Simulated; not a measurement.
Single-point calculation, with input and output: BN

System: BN (R-3m, 2 atoms in the cell).
Method: DFT r2SCAN, scalar-relativistic, plane waves, PAW, spin-polarised.

The structure was built on a prototype by a generator; it need not be a known phase. It belongs to a series of runs on one base structure; here: CuPt (L1_1) type (R-3m, No. 166).

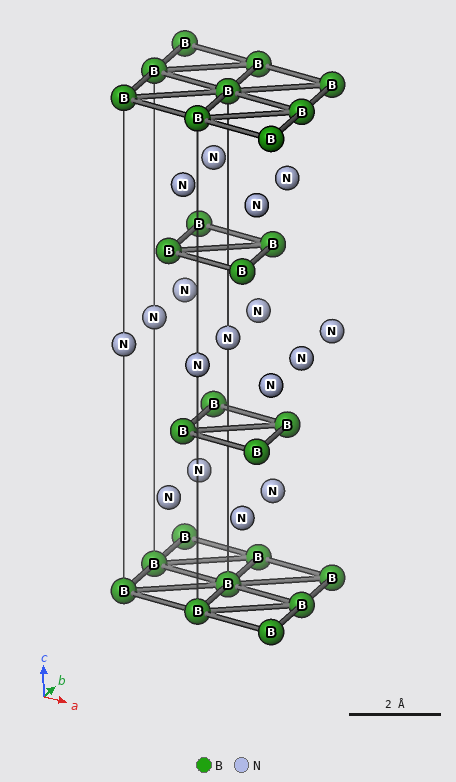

The structure (ball-and-stick view of the cell 3 times as large as that of the calculation, set on its symmetry axes, repeated 2 × 2 × 1, seen slightly off an axis).

**Input**
```yaml
crystal:
  lattice:
    - [1.1790095309, 0.68070147, 3.7553636911]
    - [-1.1790095309, 0.68070147, 3.7553636911]
    - [0.0, -1.3614029401, 3.7553636911]
  atoms:
    - { symbol: B, position: [0.0, 0.0, 0.0] }
    - { symbol: "N", position: [0.5, 0.5, 0.5], spin: 1.0 }
basis:
  ecutwfc: 500
kpoints:
  mp_grid: { grid: [12, 12, 12] }
hamiltonian:
  xc: r2scan
scf:
  occupations: { method: gaussian, width: 0.1 }
  lower_state_search: "off"
output:
  forces: true
  stress: true
  eigenvalues: true
  populations: true
magnetization:
  spin_polarized: true
```

Run on 1 thread of Arm Neoverse V2, 24 GiB of memory available, shared host.

Run as:
```bash
dft run input.yaml --threads 1 --pin off --max-ram 3072MiB --backend cpu --events-out ev --progress --plain --runs-dir out
```

**What the program printed**
```
basis.fft_grid_basis auto: the FFT boxes are laid along the combinations [[1, 0, -1], [0, 1, -1], [0, 0, 1]] of the cell's own vectors, 2.358, 2.358 and 3.995 Å long. The dense box has 18×18×30 points. Along the cell's own vectors, as sized, it would have 30×30×30, 2.78 times as many. Of the 12 symmetry operations that the crystal satisfies within crystal.symmetry.tolerance (time reversal apart; of a slab, those that keep its plane) the dense box along the cell's own vectors carries 12, and the one as laid loses 8 of those. basis.fft_grid_basis: typed keeps the cell's own vectors: state it where this run's energies or levels are differenced outside the engine with another run's, or held beside a run that keeps those vectors.
Engine: dft, aarch64-unknown-linux-gnu
Pseudopotentials: kind: paw
Pseudopotential: B, paw, valence charge 3, recommended cutoff 500 eV (meta_gga), B.paw
Pseudopotential: N, paw, valence charge 5, recommended cutoff 500 eV (meta_gga), N.paw
Functional definition: r2SCAN
  parameter k0 = 0.174
  parameter k1 = 0.065
  parameter a1 = 4.9479
  exchange = r2scan_x(k0 = k0, k1 = k1, a1 = a1)
  correlation = r2scan_c
Crystal: 2 atoms, lattice volume = 18.083 Å³
Basis set: ecut = 500 eV, 493 PW (Γ), FFT grids on a1−a3, a2−a3, a3, exchange–correlation on 72×72×120 points (64 copies of the dense FFT grid, shifted against one another)
Bands: 9, of which v1, the nominal top of the filled ones, is band 4 counted from 1 (3 counted from 0)
Symmetry: 12 space group operations
Space group: R-3m (ITA 166), of the structure as read, at distance tolerance 2.6e-5 Å
Magnetic group: BNS 166.97 (UNI 1327), of the structure as read, at distance tolerance 2.6e-5 Å
k-points: 189 of 1728
Non-local potential: B, projectors of the file, l = 0: 2, l = 1: 2, l = 2: 1
Non-local potential: N, projectors of the file, l = 0: 2, l = 1: 2, l = 2: 1
PAW form: soft (Blöchl's): semilocal exchange-correlation on the pseudo side does not see the compensation charge
PAW frozen core: B, regenerated for the run's functional (the file was generated under x = pbe(κ = 0.804, μ = 0.2195149727645171), c = pbe(β = 0.06672455060314922))
PAW frozen core: N, regenerated for the run's functional (the file was generated under x = pbe(κ = 0.804, μ = 0.2195149727645171), c = pbe(β = 0.06672455060314922))
PAW one-centre angular grid: B, 302 points (default); XC on 160 Gauss nodes
PAW one-centre angular grid: N, 302 points (default); XC on 160 Gauss nodes
Starting moments: Σ|m| = 1 μB on 1 of 2 sites
Initial wavefunctions: pseudopotential atomic-orbital guess
Functional: x = r2scan, c = r2scan; τ floored in thin density (d = 2e-4 eV/Å³)
SCF iter   1: F=-534.068950 eV  HF=-534.444469 eV  |F-HF|=3.76e-1  |Δ(HF+E_count)|=         —  Δρ=3.88e-2 (↑3.88e-2 ↓1.77e-2)  dr2=5.85e-1  dr2_τ=8.16e-3  dr2_m=5.90e-2  M=0.557 μB ∫|m|=0.634 μB  β_m=0.30  ethr=3.10e-3  ⟨swp⟩=4.7  Hψ=20917  notcnv=0
preconditioner: auto → none  [metal: Δε(μ)=0.034 eV  Ē_g=14.009 eV  σ=0.100 eV  W_gap=0.19  n_scr=2 (ndim 8)  ℏωp=24.7 eV  f_vac=0.000  D(μ)=1.10/eV (n_scr^D=14)  sad-step TF]
SCF iter   2: F=-534.381855 eV  HF=-534.406261 eV  |F-HF|=2.44e-2  |Δ(HF+E_count)|=   3.82e-2  Δρ=2.25e-2 (↑2.25e-2 ↓1.33e-2)  dr2=1.39e-1  dr2_τ=1.32e-3  dr2_m=3.19e-2  M=0.548 μB ∫|m|=0.611 μB  β_m=0.30  ethr=3.10e-3  ⟨swp⟩=2.0  Hψ=7668  notcnv=0  defer=230  κ⁻¹=1.0e0(r=1)
SCF iter   3: F=-534.450267 eV  HF=-534.421808 eV  |F-HF|=2.85e-2  |Δ(HF+E_count)|=   1.55e-2  Δρ=1.24e-2 (↑1.24e-2 ↓1.24e-2)  dr2=2.37e-2  dr2_τ=6.58e-4  dr2_m=1.87e-2  M=0.524 μB ∫|m|=0.599 μB  β_m=0.30  ethr=1.74e-3  ⟨swp⟩=2.0  Hψ=4712  notcnv=0  defer=230  κ⁻¹=1.5e-2(r=2)
SCF iter   4: F=-534.457162 eV  HF=-534.439277 eV  |F-HF|=1.79e-2  |Δ(HF+E_count)|=   1.75e-2  Δρ=1.06e-2 (↑1.06e-2 ↓8.85e-3)  dr2=9.82e-4  dr2_τ=1.96e-4  dr2_m=1.54e-2  M=0.485 μB ∫|m|=0.569 μB  β_m=0.30  ethr=2.97e-4  ⟨swp⟩=2.8  Hψ=6201  notcnv=0  defer=230  κ⁻¹=7.2e-4(r=3)
SCF iter   5: F=-534.461453 eV  HF=-534.448796 eV  |F-HF|=1.27e-2  |Δ(HF+E_count)|=   9.52e-3  Δρ=8.48e-3 (↑8.48e-3 ↓8.37e-3)  dr2=1.80e-4  dr2_τ=1.27e-4  dr2_m=1.17e-2  M=0.456 μB ∫|m|=0.545 μB  β_m=0.30  ethr=1.23e-5  ⟨swp⟩=2.5  Hψ=4591  notcnv=0  defer=230  κ⁻¹=3.7e-5(r=4)
SCF iter   6: F=-534.464742 eV  HF=-534.455517 eV  |F-HF|=9.23e-3  |Δ(HF+E_count)|=   6.72e-3  Δρ=7.64e-3 (↑7.64e-3 ↓7.45e-3)  dr2=2.37e-5  dr2_τ=1.25e-4  dr2_m=9.44e-3  M=0.430 μB ∫|m|=0.520 μB  β_m=0.30  ethr=2.25e-6  ⟨swp⟩=2.1  Hψ=4634  notcnv=0  defer=227  κ⁻¹=4.8e-7(r=5)
SCF iter   7: F=-534.467300 eV  HF=-534.460410 eV  |F-HF|=6.89e-3  |Δ(HF+E_count)|=   4.89e-3  Δρ=6.80e-3 (↑6.75e-3 ↓6.80e-3)  dr2=5.96e-6  dr2_τ=1.07e-4  dr2_m=7.61e-3  M=0.408 μB ∫|m|=0.498 μB  β_m=0.30  ethr=2.96e-7  ⟨swp⟩=2.0  Hψ=4785  notcnv=0  defer=227  κ⁻¹=2.0e-7(r=6)
SCF iter   8: F=-534.469605 eV  HF=-534.464135 eV  |F-HF|=5.47e-3  |Δ(HF+E_count)|=   3.73e-3  Δρ=6.48e-3 (↑6.48e-3 ↓6.17e-3)  dr2=4.92e-5  dr2_τ=1.14e-4  dr2_m=6.62e-3  M=0.385 μB ∫|m|=0.476 μB  β_m=0.30  ethr=7.45e-8  ⟨swp⟩=2.0  Hψ=5017  notcnv=0  defer=225  κ⁻¹=2.0e-7(r=7)
SCF iter   9: F=-534.471662 eV  HF=-534.467223 eV  |F-HF|=4.44e-3  |Δ(HF+E_count)|=   3.09e-3  Δρ=6.59e-3 (↑6.59e-3 ↓5.68e-3)  dr2=4.20e-4  dr2_τ=1.27e-4  dr2_m=6.16e-3  M=0.361 μB ∫|m|=0.453 μB  β_m=0.30  ethr=7.45e-8  ⟨swp⟩=2.0  Hψ=4880  notcnv=0  defer=225  κ⁻¹=3.9e-9(r=8)
SCF iter  10: F=-534.473608 eV  HF=-534.469967 eV  |F-HF|=3.64e-3  |Δ(HF+E_count)|=   2.74e-3  Δρ=6.83e-3 (↑6.83e-3 ↓5.34e-3)  dr2=9.70e-4  dr2_τ=1.38e-4  dr2_m=5.99e-3  M=0.337 μB ∫|m|=0.429 μB  β_m=0.30  ethr=7.45e-8  ⟨swp⟩=2.0  Hψ=4939  notcnv=0  defer=225  κ⁻¹=6.5e-9(r=8)
SCF iter  11: F=-534.476038 eV  HF=-534.472391 eV  |F-HF|=3.65e-3  |Δ(HF+E_count)|=   2.42e-3  Δρ=6.60e-3 (↑6.60e-3 ↓5.32e-3)  dr2=6.46e-4  dr2_τ=1.33e-4  dr2_m=5.78e-3  M=0.314 μB ∫|m|=0.406 μB  β_m=0.30  ethr=7.45e-8  ⟨swp⟩=2.2  Hψ=4930  notcnv=0  defer=225  κ⁻¹=1.0e-8(r=8)
SCF iter  12: F=-534.477589 eV  HF=-534.474964 eV  |F-HF|=2.62e-3  |Δ(HF+E_count)|=   2.57e-3  Δρ=7.20e-3 (↑7.20e-3 ↓4.92e-3)  dr2=1.85e-3  dr2_τ=1.55e-4  dr2_m=5.83e-3  M=0.290 μB ∫|m|=0.381 μB  β_m=1.20  ethr=7.45e-8  ⟨swp⟩=2.3  Hψ=5062  notcnv=0  defer=225
Mixer restart at iter 12: flushing history
spin-set hold released at iteration 12 (site moments contracting): the magnetisation degrees of freedom join the quasi-Newton model from the next iteration; the mixer history was flushed
SCF iter  13: F=-534.485095 eV  HF=-534.481031 eV  |F-HF|=4.06e-3  |Δ(HF+E_count)|=   6.07e-3  Δρ=4.36e-3 (↑4.15e-3 ↓4.36e-3)  dr2=4.07e-4  dr2_τ=5.11e-4  dr2_m=2.86e-3  M=0.223 μB ∫|m|=0.309 μB  β_m=1.20  ethr=7.45e-8  ⟨swp⟩=3.2  Hψ=6409  notcnv=0  defer=225  κ⁻¹=1.0e0(r=1)
SCF iter  14: F=-534.489648 eV  HF=-534.484459 eV  |F-HF|=5.19e-3  |Δ(HF+E_count)|=   3.43e-3  Δρ=3.95e-3 (↑3.95e-3 ↓2.70e-3)  dr2=3.38e-4  dr2_τ=3.01e-4  dr2_m=1.73e-3  M=0.176 μB ∫|m|=0.251 μB  β_m=0.68  ethr=7.45e-8  ⟨swp⟩=3.1  Hψ=6513  notcnv=0  defer=224  κ⁻¹=1.1e-1(r=2)
SCF iter  15: F=-534.496843 eV  HF=-534.489661 eV  |F-HF|=7.18e-3  |Δ(HF+E_count)|=   5.20e-3  Δρ=1.36e-3 (↑1.25e-3 ↓1.36e-3)  dr2=3.31e-4  dr2_τ=1.32e-5  dr2_m=1.55e-4  M=0.077 μB ∫|m|=0.115 μB  β_m=1.20  ethr=7.45e-8  ⟨swp⟩=3.7  Hψ=7803  notcnv=0  defer=223  κ⁻¹=2.3e-2(r=3)
SCF iter  16: F=-534.496876 eV  HF=-534.493177 eV  |F-HF|=3.70e-3  |Δ(HF+E_count)|=   3.52e-3  Δρ=1.12e-3 (↑1.12e-3 ↓9.62e-4)  dr2=5.22e-5  dr2_τ=1.60e-5  dr2_m=1.29e-4  M=0.097 μB ∫|m|=0.133 μB  β_m=1.20  ethr=7.45e-8  ⟨swp⟩=3.1  Hψ=6940  notcnv=0  defer=216  κ⁻¹=7.0e-3(r=4)
SCF iter  17: F=-534.498379 eV  HF=-534.496660 eV  |F-HF|=1.72e-3  |Δ(HF+E_count)|=   3.48e-3  Δρ=7.32e-4 (↑4.08e-4 ↓7.32e-4)  dr2=7.81e-5  dr2_τ=2.89e-6  dr2_m=2.87e-5  M=0.057 μB ∫|m|=0.069 μB  β_m=1.20  ethr=7.45e-8  ⟨swp⟩=3.0  Hψ=6171  notcnv=0  defer=216  κ⁻¹=4.1e-3(r=5)
SCF iter  18: F=-534.498598 eV  HF=-534.497905 eV  |F-HF|=6.93e-4  |Δ(HF+E_count)|=   1.25e-3  Δρ=3.61e-4 (↑1.96e-4 ↓3.61e-4)  dr2=1.91e-5  dr2_τ=4.20e-7  dr2_m=4.87e-6  M=0.051 μB ∫|m|=0.058 μB  β_m=1.20  ethr=7.45e-8  ⟨swp⟩=3.3  Hψ=6004  notcnv=0  defer=216  κ⁻¹=5.5e-4(r=6)
SCF iter  19: F=-534.498750 eV  HF=-534.498677 eV  |F-HF|=7.27e-5  |Δ(HF+E_count)|=   7.72e-4  Δρ=1.19e-4 (↑6.54e-5 ↓1.19e-4)  dr2=9.56e-7  dr2_τ=1.49e-7  dr2_m=1.18e-6  M=0.037 μB ∫|m|=0.040 μB  β_m=1.20  ethr=7.45e-8  ⟨swp⟩=3.3  Hψ=5934  notcnv=0  defer=216  κ⁻¹=2.6e-5(r=7)
SCF iter  20: F=-534.498773 eV  HF=-534.498721 eV  |F-HF|=5.23e-5  |Δ(HF+E_count)|=   4.34e-5  Δρ=3.42e-5 (↑3.42e-5 ↓2.89e-5)  dr2=3.78e-7  dr2_τ=1.37e-8  dr2_m=7.36e-8  M=0.030 μB ∫|m|=0.034 μB  β_m=1.20  ethr=1.19e-8  ⟨swp⟩=2.2  Hψ=4937  notcnv=0  defer=216  κ⁻¹=1.2e-5(r=8)
SCF iter  21: F=-534.498792 eV  HF=-534.498782 eV  |F-HF|=9.63e-6  |Δ(HF+E_count)|=   6.16e-5  Δρ=6.64e-5 (↑5.24e-5 ↓6.64e-5)  dr2=6.60e-8  dr2_τ=6.83e-8  dr2_m=5.66e-7  M=0.025 μB ∫|m|=0.027 μB  β_m=1.20  ethr=1.25e-9  ⟨swp⟩=5.5  Hψ=20096  notcnv=0  κ⁻¹=4.8e-6(r=8)
SCF iter  22: F=-534.498803 eV  HF=-534.498801 eV  |F-HF|=2.49e-6  |Δ(HF+E_count)|=   1.87e-5  Δρ=7.63e-5 (↑5.06e-5 ↓7.63e-5)  dr2=2.42e-7  dr2_τ=7.77e-8  dr2_m=6.20e-7  M=0.020 μB ∫|m|=0.021 μB  β_m=1.20  ethr=8.25e-10  ⟨swp⟩=6.5  Hψ=17545  notcnv=0  κ⁻¹=1.8e-6(r=8)
SCF iter  23: F=-534.498809 eV  HF=-534.498807 eV  |F-HF|=2.43e-6  |Δ(HF+E_count)|=   5.69e-6  Δρ=3.93e-5 (↑2.72e-5 ↓3.93e-5)  dr2=4.28e-8  dr2_τ=2.17e-8  dr2_m=1.71e-7  M=0.016 μB ∫|m|=0.017 μB  β_m=1.20  ethr=8.25e-10  ⟨swp⟩=2.8  Hψ=15146  notcnv=0  κ⁻¹=1.9e-6(r=8)
SCF iter  24: F=-534.498814 eV  HF=-534.498814 eV  |F-HF|=7.26e-7  |Δ(HF+E_count)|=   7.10e-6  Δρ=3.19e-5 (↑2.11e-5 ↓3.19e-5)  dr2=3.54e-8  dr2_τ=1.33e-8  dr2_m=1.07e-7  M=0.011 μB ∫|m|=0.012 μB  β_m=1.20  ethr=5.35e-10  ⟨swp⟩=6.0  Hψ=16936  notcnv=0  κ⁻¹=7.0e-7(r=8)
iter 25 did not close the SCF: its close was put off for a magnetic moment that had not settled (scf_convergence_deferred on its scf_iter line)
SCF iter  25: F=-534.498819 eV  HF=-534.498819 eV  |F-HF|=3.62e-8  |Δ(HF+E_count)|=   5.05e-6  Δρ=2.75e-5 (↑1.55e-5 ↓2.75e-5)  dr2=5.35e-8  dr2_τ=8.22e-9  dr2_m=6.78e-8  M=0.005 μB ∫|m|=0.005 μB  β_m=1.20  ethr=4.42e-10  ⟨swp⟩=6.6  Hψ=17962  notcnv=0  κ⁻¹=8.0e-6(r=8)
iter 26 did not close the SCF: its close was put off for a magnetic moment that had not settled (scf_convergence_deferred on its scf_iter line)
SCF iter  26: F=-534.498820 eV  HF=-534.498820 eV  |F-HF|=6.09e-8  |Δ(HF+E_count)|=   9.09e-7  Δρ=1.91e-6 (↑1.46e-6 ↓1.91e-6)  dr2=7.10e-10  dr2_τ=1.66e-11  dr2_m=1.83e-10  M=0.002 μB ∫|m|=0.002 μB  β_m=0.62  ethr=4.42e-10  ⟨swp⟩=2.6  Hψ=14722  notcnv=0  κ⁻¹=1.1e-5(r=8)
iter 27 did not close the SCF: its close was put off for a magnetic moment that had not settled (scf_convergence_deferred on its scf_iter line)
SCF iter  27: F=-534.498820 eV  HF=-534.498820 eV  |F-HF|=5.29e-10  |Δ(HF+E_count)|=   1.61e-7  Δρ=9.95e-7 (↑7.59e-7 ↓9.95e-7)  dr2=2.88e-10  dr2_τ=4.33e-12  dr2_m=3.11e-11  M=-0.000 μB ∫|m|=0.000 μB  β_m=1.20  ethr=8.88e-12  ⟨swp⟩=1.6  Hψ=13507  notcnv=0  κ⁻¹=3.4e-5(r=8)
iter 28 did not close the SCF: its close was put off for a magnetic moment that had not settled (scf_convergence_deferred on its scf_iter line)
SCF iter  28: F=-534.498820 eV  HF=-534.498820 eV  |F-HF|=3.50e-9  |Δ(HF+E_count)|=   1.13e-8  Δρ=9.62e-7 (↑9.62e-7 ↓5.05e-7)  dr2=5.54e-10  dr2_τ=9.91e-12  dr2_m=1.98e-11  M=0.000 μB ∫|m|=0.000 μB  β_m=1.20  ethr=3.60e-12  ⟨swp⟩=1.0  Hψ=11071  notcnv=0  κ⁻¹=7.2e-6(r=8)
SCF iter  29: F=-534.498820 eV  HF=-534.498820 eV  |F-HF|=1.06e-10  |Δ(HF+E_count)|=   1.10e-8  Δρ=2.03e-7 (↑2.03e-7 ↓1.95e-7)  dr2=1.53e-11  dr2_τ=2.31e-13  dr2_m=8.68e-13  M=-0.000 μB ∫|m|=0.000 μB  ethr=3.60e-12  ⟨swp⟩=1.0  Hψ=11068  notcnv=0
WARN: the starting moments were not kept: the SCF closed with an absolute magnetisation of 5.5e-5 μB, where they sum to 1 μB in size (1 site). That is at most 0.1 of that sum. Measured as dr2_m measures the in/out step, that magnetisation stands 2.6e-9 eV from none, at or under the dr2_threshold of 1.0e-7 eV: it is no larger than a step whose dr2_m would equal this threshold. The system may hold no moment; this SCF shows only that its start led to no more than that. To try another start: raise the starting moments (crystal.atoms[].spin, magnetization.per_species, magnetization.initial_magnetization, or on a non-collinear deck that types none of these the spinor_matrix: blocks that start its atoms; where the total moment is fixed, keep their sum and leave initial_magnetization as it is; typed ones take the place of any that the run laid by itself, positive ones on a crystal's lanthanoids without a Hubbard term where scf.initial_density.shell_occupations: [] is typed) or, if the notice of its spin-set hold's release reads "site moments contracting" or "site moments show no strong build", lengthen the hold (scf.mixing.spin_hold: { on: { confirm: 4 } }). Each may lead to a state that holds a moment. A second SCF, from the converged charge density, with the starting moments and any scf.initial_density.shell_occupations laid on it anew, would have followed, and was not run: the deck does not ask for one (magnetization.retry_lost_moments is false, the default). To let it run, set magnetization.retry_lost_moments: true and run the deck again, where that key's refused combinations let it; where memory then withholds it, that run's warning says so.
SCF 1 converged in 29 iterations: F = -534.498820 eV  dr2 = 1.53e-11
  greatest PAW one-centre occupation: 0.873 electrons in one spin orbital (limit 2), on the N atom at site 1 (counted from 0), in its partial waves of l = 0
```

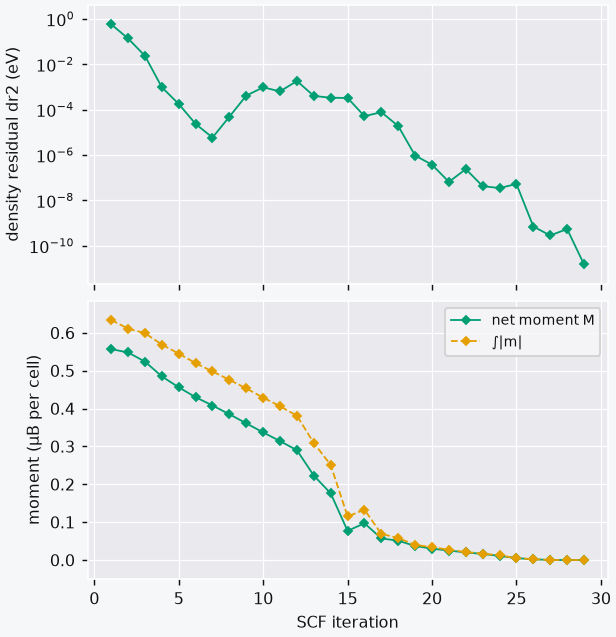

Convergence of the self-consistent field: density residual dr2 and magnetic moment against the SCF iteration. The residual falls unevenly and jumps up by a factor of two or more 5 times on the way down. The net moment goes from 0.6 to 0.0 μB per cell, and ∫|m| falls to zero.

```
this state was not tested for a lower state beside it, because the mixer in use, unlike msr1, does not test its closes by its own steps (another_mixer; see scf.mixing.algorithm and scf.lower_state_search)
SCF converged after 29 iterations
Magnetization: -0.0000 μB (4.0000 up, 4.0000 down)
Absolute magnetization: 0.0001 μB (∫|ρ↑−ρ↓|, with the PAW one-centre terms)
Spin contamination: 0.0000 ħ² per cell (⟨S²⟩ above its minimum at these occupations)
Per-site moments (μB) at R_I (Å): [(2.184916829346895e-6, 0.956707211638575), (-4.968497748611956e-5, 0.956707211638575)]
Free energy (F): -534.498820 eV
Harris-Foulkes:  -534.498820 eV  (|F-HF|=1.06e-10)
Internal energy: -534.493499 eV  (E = F + TS)
E sigma→0 (E₀):  -534.496159 eV
Entropy (-TS):   -0.005321 eV (-2.661 meV/atom)
Fermi energy:    7.136088 eV
--- Per-component energies (eV) ---
  E_band       = 0.472040
  E_kinetic    = 154.500622
  E_local      = -177.368689  (includes V_loc(G=0)·N_el)
  E_nonlocal   = 59.472716
  E_hartree    = 46.220421
  E_xc         = -83.847713
  E_vxc        = -116.654432  (∫ρ·V_xc dr)
  E_paw        = -206.050888  (= ΣΔE_a)
  E_vpaw       = -18.886775  (= ΣTr[D̂ρ^β])
  E_aug_tail   = 0.000011  (compensation charges beyond the density's cutoff)
  E_vtau       = 6.967768  (kinetic-family band-sum trace: ∫τ·v_τ [+ j·A + Jᵃ·Aᵃ] dr)
  E_ewald      = -327.371973
  E_core_change = -0.048007  (= ΣΔE_core)
  E_smearing   = -0.005321  (= −TS)
  E_closure    = -0.000000  (closes the sum)
  Σ components = -534.498820   (vs F -534.498820, Δ=0.00e0)
--- Forces (eV/Å), atoms counted from 1 ---
  atom   1  B      0.00000000     0.00000000     0.00000000
  atom   2  N      0.00000000     0.00000000     0.00000000
  max |Σ_I F_I| component: 1.58e-30 eV/Å
--- Stress (GPa, compression-positive) ---
      -33.172455       0.000000       0.000000
        0.000000     -33.172455      -0.000000
        0.000000      -0.000000     -31.822768
  P = ⅓ Tr σ = -32.7226 GPa (-327.226 kbar)
--- Band table (eV; the first three rows and the last of 378) ---
  k-point 0 ↑: bands = ["-11.3192", "-1.1633", "0.1499", "9.6111", "9.6111", "14.6256", "17.9981", "17.9981", "26.3990"]
  k-point 1 ↑: bands = ["-11.1229", "-1.1180", "0.4928", "9.0498", "9.4797", "14.4879", "17.2619", "17.6393", "26.8834"]
  k-point 2 ↑: bands = ["-10.5441", "-0.8695", "1.3841", "7.5556", "9.1354", "13.9255", "15.5315", "16.7742", "27.1786"]
  k-point 188 ↓: bands = ["-10.6299", "-5.4169", "8.0003", "9.6308", "9.6308", "9.7880", "17.7798", "17.7798", "28.2830"]
--- Löwdin populations: 2 sites ---
  site symbol       q [e]    m [muB]
     0      B      2.7987     0.0000
     1      N      5.1632    -0.0001
  spilling = 0.004761 (of n_electrons = 8.000000)
```

**File populations.tsv**
```
# site	symbol	l	j	q_up	q_dn
# orbitals = lowdin
# n_electrons = 8.000000
# spilling = 0.004761
0	B	0_2S	-	0.535345	0.535343
0	B	1_2P	-	0.864026	0.864024
1	N	0_2S	-	0.946657	0.946658
1	N	1_2P	-	1.634903	1.634955
```

**Results in brief**

| quantity | value |
| --- | --- |
| outcome | converged |
| space group (tolerance 0.01 Å) | R-3m (166) |
| electrons treated | 8 |
| free energy | −534.4988 eV |
| Fermi energy | 7.136 eV |
| gap on the k-point mesh | none (metallic) |
| net moment of the cell | 0.00 μB |
| integrated absolute moment | 0.00 μB |
| pressure | −32.72 GPa |
| largest force (length of the vector) | under 0.001 eV/Å |
| wall time | 36 s |
| peak memory | 0.37 GiB |

The electronic state found may not be the lowest one. Warnings of the run: some starting moments were not kept; the state was not tested for a lower one. The cell is under a tension of 33 GPa at this level, so it is not at its equilibrium volume.
